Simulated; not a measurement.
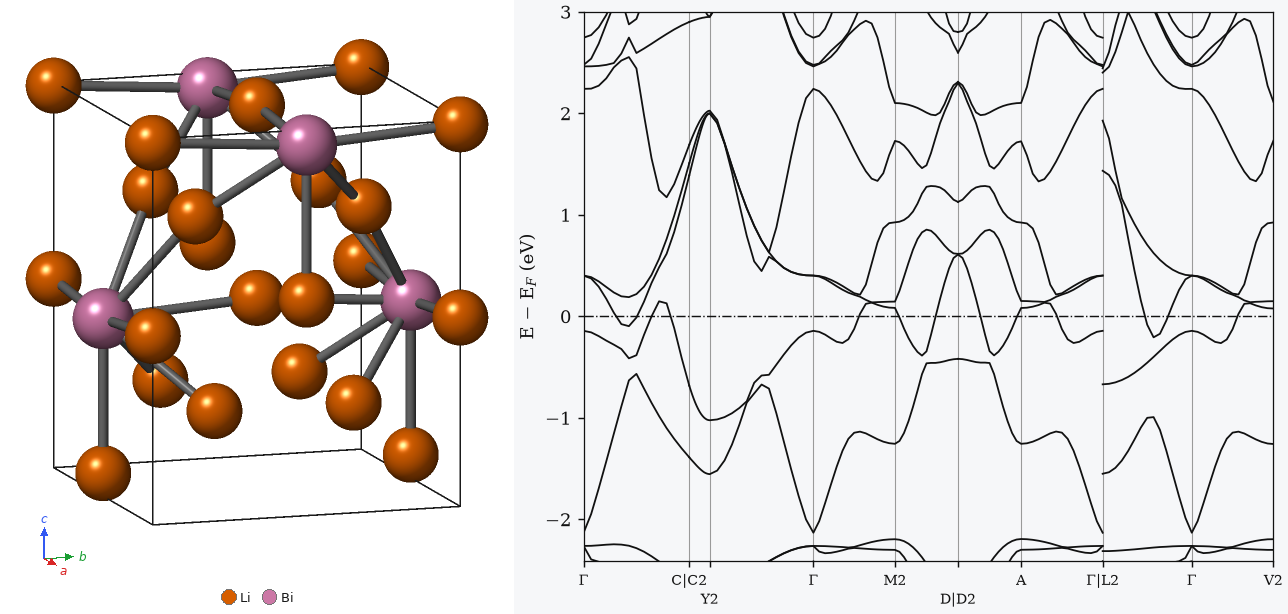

Band structure, beside the structure. Energies are counted from the Fermi level.

System: Li₇Bi, space group Cm, 8 atoms in the cell.

```xyz
8
Lattice="5.0107 -3.1885 0.3634 5.0107 3.1885 0.3634 -4.4019 0.0000 4.6256" Properties=species:S:1:pos:R:3 pbc="T T T"
Li    2.3866    1.4484    0.2857
Li    0.3878   -1.4490    2.3792
Li    2.3866   -1.4484    0.2857
Li    0.3878    1.4490    2.3792
Li    7.7583    0.0000    2.9939
Li    0.5450    0.0000    4.9367
Li    3.1391    0.0000    3.0037
Bi    5.3927    0.0000    5.1450
```

Level of theory: DFT PBE, scalar-relativistic, plane waves, PAW, no spin polarisation, 8×8×8 k mesh, 420 eV cutoff.

Metal, semiconductor or insulator?

A metal: 2 bands cross the Fermi level along this path.

By band count a gap could open at this filling. What closes it?

The last band that the electron count would fill rises to 0.61 eV above the Fermi level at D, leaving holes there, and the next band dips to 0.21 eV below it between L2 and Γ, holding electrons: an overlap of 0.82 eV.

Which levels at M2 lie nearest to the Fermi level?

At M2 the nearest levels lie 1.26 eV below and 0.08 eV above the Fermi level.

The structure is an invented one, so it need not be a known or stable phase. Spin-orbit coupling is left out, which matters for Bi.

Run time: the PBE single point behind this (8 atoms in its input) took 1.8 min of wall time on 4 threads of Arm Neoverse V1, with a peak memory of 1.3 GiB. Command: `dft run input.yaml --threads 4 --pin off --max-ram 8192MiB --backend cpu --events-out ev --progress --plain --runs-dir out`. The host was shared, and the program was a development build.
